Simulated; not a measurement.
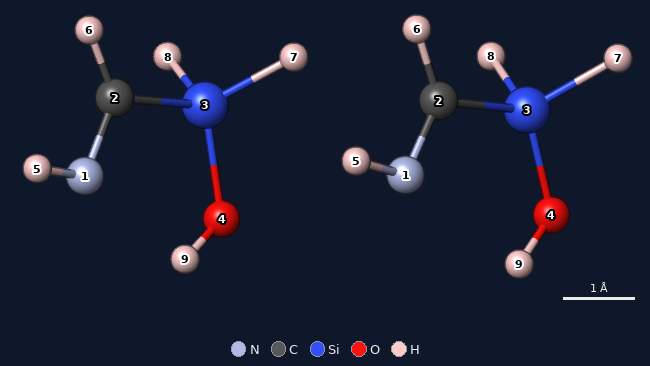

Two geometries of CH5NOSi, drawn at one scale. One is the start of a relaxation, the other its converged end. Style: ball-and-stick. Shown from a free direction.

These are results of an electronic-structure code, RHF/def2-SVP, not measurements. (no spin polarisation; force threshold 0.015 eV/Å; at most 40 steps)

Which one is relaxed?

The left one is the relaxed one. The run was meant to prepare an end point of a later path (torsion) calculation, from a guessed geometry; whether the relaxed structure still is that end point isn't judged here. Over 7 geometry steps the energy falls by 41.2 kJ/mol. The largest force component goes from 5.1 to 0.011 eV/Å. The largest move after the best rigid fit is that of H9, 0.17 Å. By element the largest moves are H 0.17 Å, O 0.13 Å, Si 0.09 Å, N 0.07 Å, C 0.05 Å. Near-neighbour distances that change, for instance: Si3–O4 1.573 → 1.642 Å, N1–H5 1.076 → 1.010 Å, O4–H9 1.007 → 0.949 Å, Si3–H7 1.521 → 1.479 Å. Among the angles between lasting bonds that change: C2–Si3–O4 113.8° → 105.5°, H7–Si3–H8 103.8° → 108.3°, Si3–C2–H6 119.2° → 122.5°.

Run time: the run behind this (9 atoms in its input) took 9.5 s of wall time on one thread of Intel Xeon 6975P-C (Granite Rapids), with a peak memory of 0.17 GiB. The command was `dft run input.yaml --threads 1 --pin off --max-ram 2048MiB --backend cpu --events-out ev --progress --plain --runs-dir out`. The host was shared, and the program was a development build.
